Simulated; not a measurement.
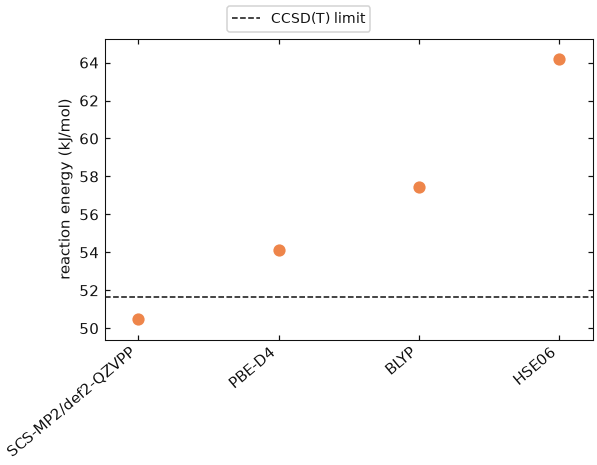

Electronic reaction energy of BiCl₃ ([Cl][Bi]([Cl])[Cl]) + CH₄O (CO) → CH₃BiCl₂O (C[O][Bi]([Cl])[Cl]) + HCl (Cl) (SMILES in brackets) at several levels (functionals in def2-TZVPP unless a basis is named), isolated molecules at PBE0-D4 triple-zeta geometries, minima by their frequencies, no zero-point or thermal terms. The line is frozen-core CCSD(T) at the basis limit (MP2 extrapolated from triple and quadruple zeta, plus CCSD(T) less MP2 in a smaller set). No dispersion term is added to BLYP and HSE06. The distance of SCS-MP2/def2-QZVPP to the limit includes basis error. Core potentials past Kr. The limit lies 5.4 kJ/mol from CCSD(T)/def2-TZVPP, so the line itself is uncertain by a part of that.

> Which level comes closest to the line (CCSD(T) limit), and which misses most?

Closest SCS-MP2/def2-QZVPP (50.5 kJ/mol), against 51.6 kJ/mol; farthest HSE06 (64.2 kJ/mol).

> Give the values.

```csv
level,kJ/mol,less CCSD(T) limit
SCS-MP2/def2-QZVPP,50.5,−1.1
PBE-D4,54.1,2.5
BLYP,57.4,5.8
HSE06,64.2,12.5
CCSD(T) limit,51.6,0.0
```

Known limits of this run: outer-core shells are correlated without core-valence functions, which makes the correlated values less sure; spin-orbit coupling is left out, and with Bi it can shift these values; one conformer of each flexible molecule.
